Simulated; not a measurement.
# The 1T-PbF2 bilayer (AA) between two gates

Aim: screening and gap of the neutral 1T-PbF2 bilayer (AA) between oppositely charged gates.

Program: an electronic-structure code. Level of theory: plane-wave DFT, PBE-D3(BJ), built-in PAW. Results are calculated unless marked as measured.

## (1) Set-up

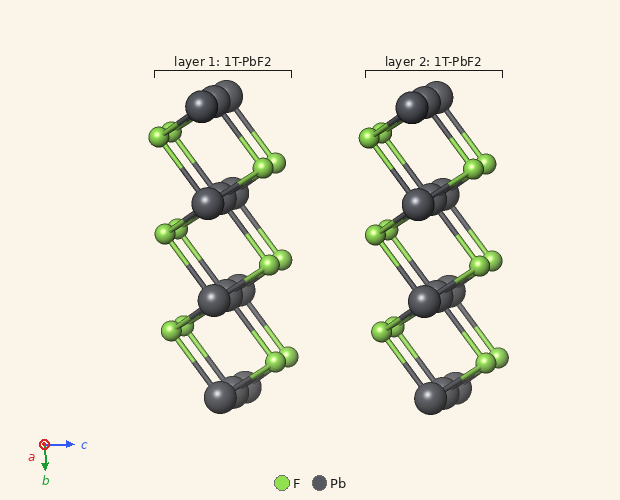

Start, viewed from the side, with the c axis across the page; fluorine green, lead dark grey. 2×3×1 cells are drawn. Some periodic images of atoms are drawn too.

The cell holds 6 atoms: 4 F and 2 Pb. Cell: a = 2.749 Å, b = 2.749 Å, c = 45.815 Å, α = 90.0°, β = 90.0°, γ = 120.0°. Regions: layer 1: 1T-PbF2, 3 atoms (2 F and 1 Pb); layer 2: 1T-PbF2, 3 atoms (2 F and 1 Pb). Vacuum lies along c.

## (2) Relaxing the slab

The starting cell is a guess, so the in-plane lattice and the atoms are relaxed first, with the slab cut off from its images along the normal.

Input file input.yaml:

```yaml
crystal:
  lattice:
    - [2.749142, 0.0, 0.0]
    - [-1.374571, 2.3808268106, 0.0]
    - [0.0, 0.0, 45.8146892531]
  atoms:
    - { symbol: F, position: [0.6666666667, 0.3333333333, 0.4190795641] }
    - { symbol: Pb, position: [0.0, 0.0, 0.4448065161] }
    - { symbol: F, position: [0.3333333333, 0.6666666667, 0.4705334682] }
    - { symbol: F, position: [0.6666666667, 0.3333333333, 0.5294665318] }
    - { symbol: Pb, position: [0.0, 0.0, 0.5551934839] }
    - { symbol: F, position: [0.3333333333, 0.6666666667, 0.5809204359] }
  periodic: [true, true, false]
kpoints:
  mp_grid: { grid: [12, 12, 1] }
hamiltonian:
  xc: pbe
  dispersion: d3bj
scf:
  occupations: { method: fermi_dirac, width: 0.05 }
  convergence: { dr2_threshold: 1.0e-09 }
relax:
  f_tol: 0.004
  max_steps: 90
  cell: {}
output:
  write_potential: true
  write_density: true
  volumetric_format: npy
```

On the command line:

```bash
$ dft run input.yaml --threads 4 --pin off --max-ram 6144MiB --backend cpu --events-out ev --progress --plain --runs-dir out
```

Numbers of over 12 decimals in the logs are rounded to 6 here.

The program printed:

```text
Warning: relax.cell: scf.convergence.dr2_threshold = 1e-9 eV is looser than the 1.97842591385e-10 eV advised for a relaxation that steers and ends on the stress (1e-10 eV for each atom of the cell: 6, times the square of relax.cell.stress_2d_tol = 0.05 N/m over 17.4 Å (the atoms' height at the walk's start and 5 Å past either face), 2.871e-2 GPa, over a crystal's default 0.05). What an SCF threshold leaves in a stress goes as its square root, and in the free energy as the threshold itself, and one threshold admits the most on a small cell: [figures from the program's tests cut] Set scf.convergence.dr2_threshold to 1.97842591385e-10 eV or tighter. [rest of the remark cut]
Engine: dft, x86_64-unknown-linux-gnu
Pseudopotentials: kind: paw
Pseudopotential: F, paw, valence charge 7, recommended cutoff 420 eV (normal), F.paw
Pseudopotential: Pb, paw, valence charge 14, recommended cutoff 420 eV (normal), Pb.paw
Functional definition: PBE
  parameter kappa = 0.804
  parameter beta = 0.066725
  exchange = pbe_x(kappa = kappa, mu = beta*pi^2/3)
  correlation = pbe_c(beta = beta)
Crystal: 6 atoms, lattice volume = 299.868 Å³
Basis set: ecut = 420 eV, 5883 PW (Γ), exchange–correlation on 40×40×640 points (8 copies of the dense FFT grid, shifted against one another)
Bands: 34, of which v1, the nominal top of the filled ones, is band 28 counted from 1 (27 counted from 0)
Symmetry: 12 space group operations
Space group: P-3m1 (ITA 164), of the structure as read, at distance tolerance 6.7e-5 Å
k-points: 19 of 144
Non-local potential: F, projectors of the file, l = 0: 2, l = 1: 2, l = 2: 1
Non-local potential: Pb, projectors of the file, l = 0: 2, l = 1: 2, l = 2: 2, l = 3: 2
PAW form: soft (Blöchl's): semilocal exchange-correlation on the pseudo side does not see the compensation charge
PAW one-centre angular grid: F, 110 points (default); XC on 64 Gauss nodes
PAW one-centre angular grid: Pb, 590 points (default); XC on 64 Gauss nodes
Initial density: superposition of atomic densities (neutral atoms: chi_scale 0, normalization atom), corrected by the library's trained network
Initial wavefunctions: pseudopotential atomic-orbital guess
Functional: x = pbe(κ = 0.804, μ = 0.219515), c = pbe(β = 0.066725)
SCF iter   1: F=—  HF=-27025.567422 eV  |F-HF|=—  |Δ(HF+E_count)|=         —  Δρ=1.33e-2  dr2=3.62e-1  ethr=1.77e-3  ⟨swp⟩=25.6  Hψ=7554  notcnv=0
preconditioner: auto → LDOS  [metal: Δε(μ)=0.040 eV  Ē_g=19.871 eV  σ=0.050 eV  W_gap=0.19  n_scr=30 (ndim 8)  ℏωp=16.0 eV  f_vac=0.777  D(μ)=0.64/eV (n_scr^D=8)  β→1.0]
SCF iter   2: F=—  HF=-27025.552085 eV  |F-HF|=—  |Δ(HF+E_count)|=   1.53e-2  Δρ=1.04e-2  dr2=2.41e-1  ethr=6.46e-4  ⟨swp⟩=6.6  Hψ=2253  notcnv=0  defer=25
SCF iter   3: F=—  HF=-27025.485156 eV  |F-HF|=—  |Δ(HF+E_count)|=   6.69e-2  Δρ=9.70e-4  dr2=6.16e-3  ethr=4.31e-4  ⟨swp⟩=6.4  Hψ=1997  notcnv=0  defer=25
SCF iter   4: F=—  HF=-27025.484271 eV  |F-HF|=—  |Δ(HF+E_count)|=   8.84e-4  Δρ=5.81e-4  dr2=8.33e-4  ethr=1.10e-5  ⟨swp⟩=4.0  Hψ=1964  notcnv=0  defer=25
SCF iter   5: F=—  HF=-27025.484136 eV  |F-HF|=—  |Δ(HF+E_count)|=   1.35e-4  Δρ=1.12e-4  dr2=2.66e-5  ethr=1.49e-6  ⟨swp⟩=3.5  Hψ=1576  notcnv=0  defer=25
SCF iter   6: F=—  HF=-27025.484148 eV  |F-HF|=—  |Δ(HF+E_count)|=   1.23e-5  Δρ=2.49e-5  dr2=9.59e-7  ethr=4.74e-8  ⟨swp⟩=4.4  Hψ=2004  notcnv=0  defer=25
SCF iter   7: F=—  HF=-27025.484223 eV  |F-HF|=—  |Δ(HF+E_count)|=   7.44e-5  Δρ=9.76e-6  dr2=1.52e-7  ethr=1.71e-9  ⟨swp⟩=3.6  Hψ=1768  notcnv=0  defer=25
SCF iter   8: F=—  HF=-27025.484223 eV  |F-HF|=—  |Δ(HF+E_count)|=   6.85e-8  Δρ=2.52e-6  dr2=1.09e-8  ethr=2.71e-10  ⟨swp⟩=3.7  Hψ=1556  notcnv=0  defer=25
SCF iter   9: F=—  HF=-27025.484223 eV  |F-HF|=—  |Δ(HF+E_count)|=   2.87e-8  Δρ=1.09e-6  dr2=1.88e-9  ethr=1.79e-12  ⟨swp⟩=17.8  Hψ=7776  notcnv=0
SCF iter  10: F=-27025.484223 eV  HF=-27025.484223 eV  |F-HF|=6.48e-10  |Δ(HF+E_count)|=   1.72e-9  Δρ=2.41e-7  dr2=1.08e-10  ethr=1.79e-12  ⟨swp⟩=14.4  Hψ=6351  notcnv=0
SCF 1 converged in 10 iterations: F = -27025.484223 eV  dr2 = 1.08e-10
  greatest PAW one-centre occupation: 0.994 electrons in one spin orbital (limit 2), on the Pb atom at site 4 (counted from 0), in its partial waves of l = 2
relax step   1: F+E_penalty+E_count = -27025.48422284 eV  Δ(F+E_penalty+E_count) = +0.000e0 eV  max|allowed force component| = 1.522e1 eV/Å  Δτ_max = 0.0000 Å  P = +205.492 N/m  Ω = 299.868 Å³  fix = [c, alpha, beta]  reactions: c +0.000 N/m  (10 SCF iters, accepted)
Crystal: 6 atoms, lattice volume = 318.632 Å³
Basis set: ecut = 420 eV, 6273 PW (Γ), exchange–correlation on 40×40×640 points (8 copies of the dense FFT grid, shifted against one another)
Initial density: handed on by an earlier stage of this run
Initial wavefunctions: those handed on with the density
iter 1 solved again at ethr=2.18e-3 eV; its pass at ethr=3.10e-3 eV (dr2=1.22e0 eV) is discarded
SCF iter   1: F=—  HF=-27038.133406 eV  |F-HF|=—  |Δ(HF+E_count)|=         —  Δρ=1.84e-2  dr2=1.22e0  ethr=2.18e-3  ⟨swp⟩=1.4  Hψ=5927  notcnv=0
preconditioner: auto → Resta (q_TF=auto, 2.042 Å⁻¹)  ε∞=1.7  [insulator: Δε(μ)=0.585 eV  Ē_g=18.432 eV  σ=0.050 eV  W_gap=0.99  n_scr=28 (ndim 8)  ℏωp=15.6 eV  f_vac=0.773  D(μ)=0.00/eV (n_scr^D=0)  ε∞_Penn≈1.7  vacuum switching on, ρ_ref=2.5e-2 e/Å³]
SCF iter   2: F=—  HF=-27037.667761 eV  |F-HF|=—  |Δ(HF+E_count)|=   4.66e-1  Δρ=6.77e-3  dr2=1.03e-1  ethr=2.18e-3  ⟨swp⟩=5.1  Hψ=1652  notcnv=0  defer=16
SCF iter   3: F=—  HF=-27037.635865 eV  |F-HF|=—  |Δ(HF+E_count)|=   3.19e-2  Δρ=2.88e-3  dr2=1.09e-2  ethr=1.85e-4  ⟨swp⟩=5.6  Hψ=2009  notcnv=0  defer=31
SCF iter   4: F=—  HF=-27037.633382 eV  |F-HF|=—  |Δ(HF+E_count)|=   2.48e-3  Δρ=8.51e-4  dr2=8.77e-4  ethr=1.95e-5  ⟨swp⟩=4.1  Hψ=1637  notcnv=0  defer=30
SCF iter   5: F=—  HF=-27037.633698 eV  |F-HF|=—  |Δ(HF+E_count)|=   3.17e-4  Δρ=4.41e-4  dr2=9.34e-4  ethr=1.57e-6  ⟨swp⟩=4.2  Hψ=1705  notcnv=0  defer=32
SCF iter   6: F=—  HF=-27037.633559 eV  |F-HF|=—  |Δ(HF+E_count)|=   1.39e-4  Δρ=8.68e-5  dr2=2.06e-5  ethr=1.57e-6  ⟨swp⟩=4.1  Hψ=1189  notcnv=0  defer=30
SCF iter   7: F=—  HF=-27037.633523 eV  |F-HF|=—  |Δ(HF+E_count)|=   3.68e-5  Δρ=2.95e-5  dr2=1.24e-6  ethr=3.69e-8  ⟨swp⟩=3.8  Hψ=1706  notcnv=0  defer=30
SCF iter   8: F=—  HF=-27037.633605 eV  |F-HF|=—  |Δ(HF+E_count)|=   8.25e-5  Δρ=9.87e-6  dr2=1.29e-7  ethr=2.21e-9  ⟨swp⟩=3.6  Hψ=1596  notcnv=0  defer=30
SCF iter   9: F=—  HF=-27037.633605 eV  |F-HF|=—  |Δ(HF+E_count)|=   7.49e-8  Δρ=3.62e-6  dr2=3.00e-8  ethr=2.31e-10  ⟨swp⟩=3.8  Hψ=1747  notcnv=0  defer=30
[...]
relax step  21: F+E_penalty+E_count = -27049.07973389 eV  Δ(F+E_penalty+E_count) = -2.186e-2 eV  max|allowed force component| = 2.975e-2 eV/Å  Δτ_max = 0.1526 Å  P = -1.191 N/m  Ω = 621.703 Å³  energy of the carried Pulay correction = -7.395e-2 eV  fix = [c, alpha, beta]  reactions: c -0.000 N/m  (10 SCF iters, accepted)
relax step  22: F+E_penalty+E_count = -27049.09920207 eV  Δ(F+E_penalty+E_count) = -1.947e-2 eV  max|allowed force component| = 2.500e-2 eV/Å  Δτ_max = 0.0161 Å  P = +0.292 N/m  Ω = 611.175 Å³  energy of the carried Pulay correction = -6.104e-2 eV  fix = [c, alpha, beta]  reactions: c +0.000 N/m  (9 SCF iters, accepted)
relax step  23: F+E_penalty+E_count = -27049.09817497 eV  Δ(F+E_penalty+E_count) = +1.027e-3 eV  max|allowed force component| = 3.090e-3 eV/Å  Δτ_max = 0.0096 Å  P = +0.003 N/m  Ω = 612.350 Å³  energy of the carried Pulay correction = -6.250e-2 eV  fix = [c, alpha, beta]  reactions: c +0.000 N/m  (8 SCF iters, accepted)
relax step  24: F+E_penalty+E_count = -27049.09798645 eV  Δ(F+E_penalty+E_count) = +1.885e-4 eV  max|allowed force component| = 5.911e-4 eV/Å  Δτ_max = 0.0040 Å  P = -0.003 N/m  Ω = 612.510 Å³  energy of the carried Pulay correction = -6.270e-2 eV  fix = [c, alpha, beta]  reactions: c -0.000 N/m  (7 SCF iters, accepted)
relax step  25: F+E_penalty+E_count = -27049.18437380 eV  Δ(F+E_penalty+E_count) = -8.639e-2 eV  max|allowed force component| = 2.325e-3 eV/Å  Δτ_max = 0.0000 Å  P = +0.789 N/m  Ω = 612.510 Å³  fix = [c, alpha, beta]  reactions: c +0.000 N/m  stress off target by 7.89e-1 N/m on what of the cell is left free  SCF on the basis re-selected at this cell (its energy is not comparable with the rows above)  (9 SCF iters)
relax step  26: F+E_penalty+E_count = -27049.18526855 eV  Δ(F+E_penalty+E_count) = -8.948e-4 eV  max|allowed force component| = 1.519e-3 eV/Å  Δτ_max = 0.0261 Å  P = +0.168 N/m  Ω = 619.794 Å³  energy of the carried Pulay correction = -3.779e-3 eV  fix = [c, alpha, beta]  reactions: c +0.000 N/m  (9 SCF iters, accepted)
relax step  27: F+E_penalty+E_count = -27049.18434715 eV  Δ(F+E_penalty+E_count) = +9.214e-4 eV  max|allowed force component| = 8.857e-5 eV/Å  Δτ_max = 0.0067 Å  P = -0.000 N/m  Ω = 621.901 Å³  energy of the carried Pulay correction = -4.947e-3 eV  fix = [c, alpha, beta]  reactions: c -0.000 N/m  (8 SCF iters, accepted)
iter 1 solved again at ethr=1.39e-7 eV; its pass at ethr=3.10e-3 eV (dr2=7.76e-5 eV) is discarded
SCF iter   1: F=—  HF=-27049.189203 eV  |F-HF|=—  |Δ(HF+E_count)|=         —  Δρ=6.78e-5  dr2=4.07e-6  ethr=1.39e-7  ⟨swp⟩=5.7  Hψ=6484  notcnv=0
preconditioner: auto → Resta (q_TF=auto, 1.827 Å⁻¹)  ε∞=1.5  [insulator: Δε(μ)=3.057 eV  Ē_g=15.553 eV  σ=0.050 eV  W_gap=1.00  n_scr=26 (ndim 8)  ℏωp=11.1 eV  f_vac=0.806  D(μ)=0.00/eV (n_scr^D=0)  ε∞_Penn≈1.5  vacuum switching on, ρ_ref=1.8e-2 e/Å³]
SCF iter   2: F=—  HF=-27049.189474 eV  |F-HF|=—  |Δ(HF+E_count)|=   2.71e-4  Δρ=2.97e-5  dr2=1.64e-6  ethr=7.27e-9  ⟨swp⟩=2.8  Hψ=1301  notcnv=0
SCF iter   3: F=—  HF=-27049.189557 eV  |F-HF|=—  |Δ(HF+E_count)|=   8.33e-5  Δρ=1.67e-5  dr2=3.23e-7  ethr=2.93e-9  ⟨swp⟩=2.9  Hψ=1044  notcnv=0
SCF iter   4: F=—  HF=-27049.189601 eV  |F-HF|=—  |Δ(HF+E_count)|=   4.33e-5  Δρ=1.22e-6  dr2=2.65e-9  ethr=5.77e-10  ⟨swp⟩=3.1  Hψ=1404  notcnv=0
SCF iter   5: F=—  HF=-27049.189601 eV  |F-HF|=—  |Δ(HF+E_count)|=   6.77e-7  Δρ=6.99e-7  dr2=3.17e-9  ethr=1.79e-12  ⟨swp⟩=17.8  Hψ=5936  notcnv=0
SCF iter   6: F=-27049.189601 eV  HF=-27049.189601 eV  |F-HF|=1.24e-9  |Δ(HF+E_count)|=   1.17e-9  Δρ=9.49e-8  dr2=5.54e-11  ethr=1.79e-12  ⟨swp⟩=7.2  Hψ=4253  notcnv=0
SCF 28 converged in 6 iterations: F = -27049.189601 eV  dr2 = 5.54e-11
relax step  28: F+E_penalty+E_count = -27049.18960124 eV  Δ(F+E_penalty+E_count) = -5.254e-3 eV  max|allowed force component| = 3.141e-4 eV/Å  Δτ_max = 0.0000 Å  P = +0.038 N/m  Ω = 621.901 Å³  fix = [c, alpha, beta]  reactions: c +0.000 N/m  stress off target by 3.80e-2 N/m on what of the cell is left free  SCF on the basis re-selected at this cell (its energy is not comparable with the rows above)  (6 SCF iters)
basis re-selected at this cell: Δ(F+E_penalty+E_count) = -5.254e-3 eV, ΔP = +0.038 N/m vs the last step (what re-selecting the basis moved, of the pressure what is left beyond the Pulay correction that the steps carried, after the strain that the cell walked since its last selection, with what the two solves' SCF thresholds leave and, on support functions, any second-order correction that the steps lacked; it is no m [...]
WARN: The output density's exchange-correlation potential varies sharply where the density is thin. Do not read a vacuum level from v_tot or v_xc, or from such a field of the output density. On a cell that repeats whose density bears no net charge and no dipole along the vacuum's axis use v_es (v_loc + v_h of the components); under efield.dipole_correction with no amplitude use v_es + v_field, which holds any externa [...]
SCF converged after 6 iterations
Free energy (F): -27049.189601 eV
Harris-Foulkes:  -27049.189601 eV  (|F-HF|=1.24e-9)
Internal energy: -27049.189601 eV  (E = F + TS)
E sigma→0 (E₀):  -27049.189601 eV
Fermi energy:    -5.404409 eV
--- Per-component energies (eV) ---
  E_band       = -928.954855
  E_kinetic    = 1394.847607
  E_local      = -189419.956154  (includes V_loc(G=0)·N_el)
  E_nonlocal   = 994.013117
  E_hartree    = 93847.542989
  E_xc         = -762.218200
  E_vxc        = -674.829961  (∫ρ·V_xc dr)
  E_paw        = -21604.022496  (= ΣΔE_a)
  E_vpaw       = -918.122435  (= ΣTr[D̂ρ^β])
  E_aug_tail   = 0.008221  (compensation charges beyond the density's cutoff)
  E_ewald      = 88501.218163
  E_disp       = -0.622849  (pairwise vdW)
  E_smearing   = -0.000000  (= −TS)
  E_closure    = 0.000000  (closes the sum)
  Σ components = -27049.189601   (vs F -27049.189601, Δ=0.00e0)
--- Forces (eV/Å), atoms counted from 1 ---
  atom   1  F      0.00000000    -0.00000000    -0.00031412
  atom   2  Pb     0.00000000     0.00000000    -0.00002647
  atom   3  F     -0.00000000     0.00000000     0.00020220
  atom   4  F      0.00000000    -0.00000000    -0.00020220
  atom   5  Pb     0.00000000    -0.00000000     0.00002647
  atom   6  F      0.00000000     0.00000000     0.00031412
  max |Σ_I F_I| component: 2.78e-17 eV/Å
--- 2D stress c σ (N/m, compression-positive) ---
        0.037958      -0.000000      -0.000000
       -0.000000       0.037958      -0.000000
       -0.000000      -0.000000       0.000000
  P = ½ c Tr σ = 0.0380 N/m
--- Band table (eV; the first three rows and the last of 19) ---
  k-point 0: bands = [... 24 lower, -9.1617, -8.7601, -8.5649, -8.0717, -3.9202, -2.9006, -0.2427 (-0.2435°), -0.1212 (-0.1252°), ... 2 higher]
  k-point 1: bands = [... 24 lower, -8.9912, -8.7323, -8.4552, -8.0415, -3.8242, -2.8041, -0.2511 (-0.2513°), -0.0592 (-0.0617°), ... 2 higher]
  k-point 2: bands = [... 24 lower, -8.8791, -8.6889, -8.1553, -7.9299, -3.5675, -2.5437, -0.7096 (-0.7096°), -0.2997 (-0.2997°), ... 2 higher]
  k-point 18: bands = [... 24 lower, -8.6632, -8.6632, -7.0459, -6.9770, -2.0909, -0.9922, -0.9922, -0.8824, ... 2 higher]
  ° read free of the cell's end (the report's vacuum.weakly_bound_levels)
--- Relaxed structure (24 steps of the walk, 24 accepted, 4 SCFs on fresh bases) ---
  F+E_penalty+E_count = -27049.18960124 eV   max|allowed force component| = 3.141e-4 eV/Å   (the final SCF, on the basis selected at the relaxed cell)
  cell:  # Å, volume = 621.9005 Å³
    - [3.959066, 0.0, 0]
    - [-1.979533, 3.428652, 0]
    - [0, 0, 45.8146892531]
  atoms:
    - { symbol: F, position: [0.666667, 0.333333, 0.431616] }
    - { symbol: Pb, position: [0, 0, 0.453734] }
    - { symbol: F, position: [0.333333, 0.666667, 0.475819] }
    - { symbol: F, position: [0.666667, 0.333333, 0.524181] }
    - { symbol: Pb, position: [0, 0, 0.546266] }
    - { symbol: F, position: [0.333333, 0.666667, 0.568384] }
```

Run time: 1.8 min. Hardware: 4 threads of Intel Xeon Platinum 8488C (Sapphire Rapids), shared host; peak memory 1.2 GiB.

Relaxation path (22 of 28):

```tsv
step	energy less that of the first step (eV)	largest force component (eV/Å)	volume (Å³)
1	0.0000	15.2166	299.87
2	-12.1494	6.7612	318.63
4	-19.1528	1.1364	381.63
5	-19.9022	0.3113	415.98
6	-19.9416	0.0630	425.14
7	-19.9439	0.0279	424.18
9	-19.9443	0.0007	423.78
10*	-21.2573	0.0273	423.78
11	-22.0879	0.0368	460.18
13	-22.8459	0.1362	536.46
14	-22.8573	0.0611	546.06
15	-22.8632	0.0328	543.63
16	-22.8612	0.0172	546.05
18	-22.8625	0.0003	545.59
19*	-23.3754	0.0115	545.59
20	-23.5737	0.0608	579.28
22	-23.6150	0.0250	611.18
23	-23.6140	0.0031	612.35
24	-23.6138	0.0006	612.51
25*	-23.7002	0.0023	612.51
27	-23.7001	0.0001	621.90
28*	-23.7054	0.0003	621.90
```

Relaxation steps marked * repeat the geometry before them on a plane-wave basis chosen anew for their cell, so energy and pressure can jump there. Other such steps can lie between the rows shown.

The run keeps the 12 symmetry operations that it works with, so distortions that break them were not tested.

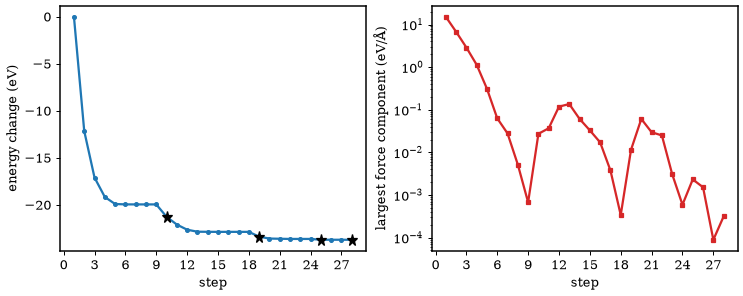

Energy and largest force along the relaxation. Stars mark steps on a basis chosen anew.

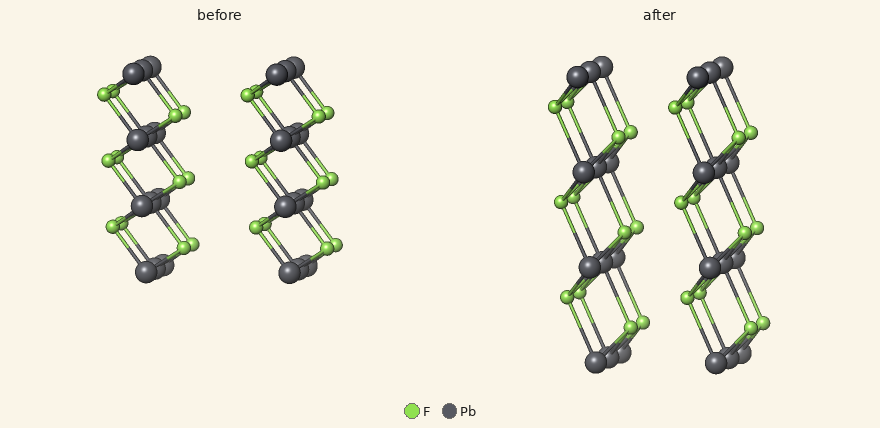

Before and after, at one scale.

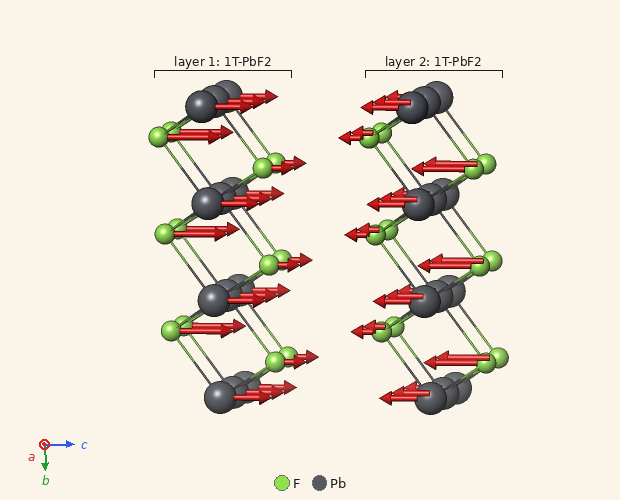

Displacements in the relaxation, exaggerated, measured against the changing cell; the longest in the cell stands for 0.57 Å. 2×3×1 cells are drawn. Some periodic images of atoms are drawn too.

```tsv
cell as run	before	after	change
a (Å)	2.749	3.959	+44.0 %
b (Å)	2.749	3.959	+44.0 %
```

The atoms that moved most (Å, along periodic axes as changes of fractional coordinates times the final cell, across vacuum about the mean position):

```tsv
atom	dx	dy	dz	length
F6	0.000	0.000	-0.574	0.574
F1	0.000	0.000	0.574	0.574
Pb2	0.000	0.000	0.409	0.409
Pb5	0.000	0.000	-0.409	0.409
F4	0.000	0.000	-0.242	0.242
F3	0.000	0.000	0.242	0.242
```

The relaxed structure:

```xyz
6
Lattice="3.9591 0.0000 0.0000 -1.9795 3.4287 0.0000 0.0000 0.0000 45.8147" Properties=species:S:1:pos:R:3
F     1.9795    1.1429   19.7744
Pb    0.0000    0.0000   20.7877
F     0.0000    2.2858   21.7995
F     1.9795    1.1429   24.0152
Pb    0.0000    0.0000   25.0270
F     0.0000    2.2858   26.0403
```

This step gave:

```
gap on the k-mesh : 3.057 eV
```

The lattice constant a goes from 2.749 to 3.959 Å.

[end of part 1 of 3]

[Logs are printed without paths, hosts, clocks, repeated set-up lines and the standing remarks that a program may print on its own settings, such as how far it seeks lower states.]

[Hosts, paths, dates, database ids (printed as entryN), source tags and the programs' standing remarks are cut or masked in the printed files.]

[Maps of the electrostatic potential energy from the program leave out the sawtooth potential of an applied field or a dipole correction, so their vacuum need not be flat; planar profiles and work functions include it.]
